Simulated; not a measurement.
# 1T-SiTe₂ monolayer: how its atoms lie

1T-SiTe₂ monolayer; a = 3.751 Å in the plane. Cell and atoms were relaxed with PBE with D3(BJ) dispersion.

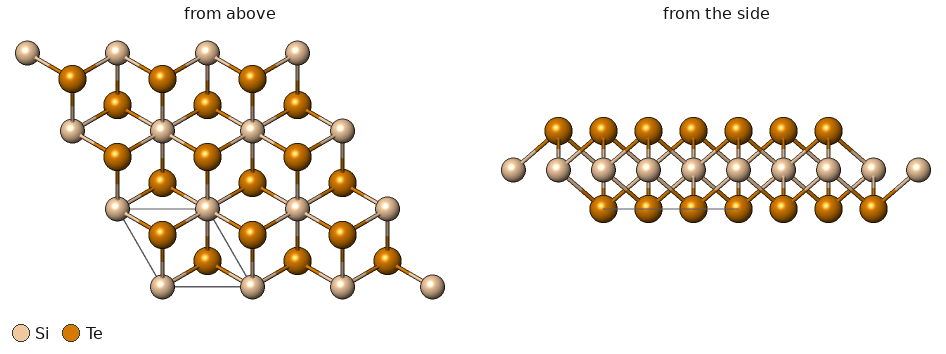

From bottom to top the planes hold Te, Si, Te, and the layer measures 3.25 Å from the lowest to the highest nuclei. Each Si has six Te neighbours, 2.71 Å away, at the corners of an octahedron. Each Te has three Si neighbours, 2.71 Å away. Seen from above, the upper and lower neighbours of Si show at different places, turned by about 60°, which tells the octahedron from a prism.

Measured cost: 40 s on 2 threads of Intel Xeon Platinum 8259CL at 2.50GHz (Skylake/Cascade Lake), shared host (cell relaxation, PBE-D3(BJ), SiTe2, 3 atoms, k-mesh 12×12×1, cutoff 420 eV).
